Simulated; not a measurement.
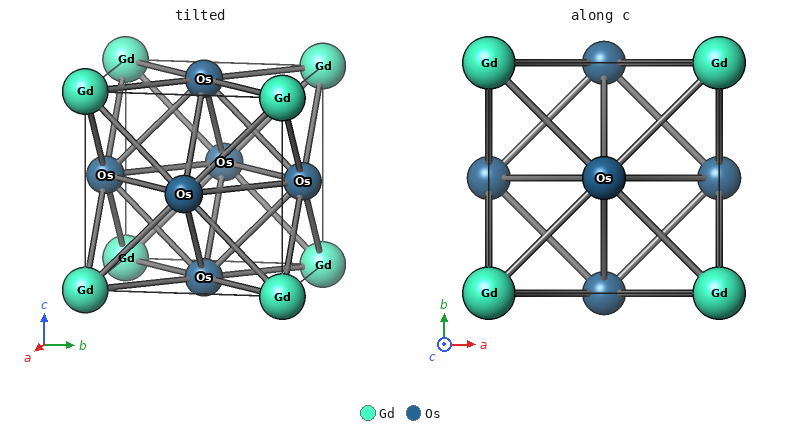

View slightly off an axis and along the c axis, drawn as a ball-and-stick model. One conventional unit cell is framed, with atoms on its boundary repeated.

GdOs3, Cu₃Au (L1₂) type, space group Pm-3m (No. 221), a = 4.065 Å, b = 4.065 Å, c = 4.065 Å, α = 90.00°, β = 90.00°, γ = 90.00°. It goes back to a structure type filled with these elements by a generator (whether the compound takes this form wasn't checked). The cell was then set to another volume. The program was used for an electronic-structure calculation on it.

This one geometry was computed with an electronic-structure code (DFT, plane waves, PAW) at five levels of theory: PBE, PBE with spin-orbit coupling, r2SCAN, PBEsol and LDA.

Question: Which level gives the highest pressure at this volume, and what does that say about its equilibrium volume?

Answer: Highest: PBE with spin-orbit coupling (0.7 GPa), which points to the largest equilibrium volume. Lowest, with the smallest volume: LDA (-13.2 GPa). Levels within 0.5 GPa of each other can't be told apart.

Question: How does the band gap change with the level of theory?

Answer: All levels give a metal.

Question: Collect the results in a table.

Answer:
| level | cutoff (eV) | k-mesh of the run's cell | gap (eV) | pressure (GPa) | absolute moment (μB/atom) |
| --- | --- | --- | --- | --- | --- |
| PBE | 420 | 8×8×8 | metal | 0.0 | 1.96 |
| PBE with spin-orbit coupling | 420 | 8×8×8 | metal | 0.7 | 1.92 |
| r2SCAN | 500 | 8×8×8 | metal | -2.7 | 2.11 |
| PBEsol | 420 | 8×8×8 | metal | -8.6 | 1.94 |
| LDA | 420 | 8×8×8 | metal | -13.2 | 1.90 |

Gaps are taken on the k-mesh, the band path or extra points of each run.

Wall-clock times with 4 atoms in the input: LDA single point, 7.3 s; PBEsol single point, 8.2 s; PBE single point, 12 s; r2SCAN single point, 47 s; PBE single point with spin-orbit coupling, 2.8 min. They ran on 2 threads of Arm Neoverse V1. Launch command: `dft run input.yaml --threads 2 --pin off --max-ram 2662MiB --backend cpu --events-out ev --progress --plain --runs-dir out`. This isn't a like-for-like benchmark. The hosts were shared with other jobs. The program was a development build.
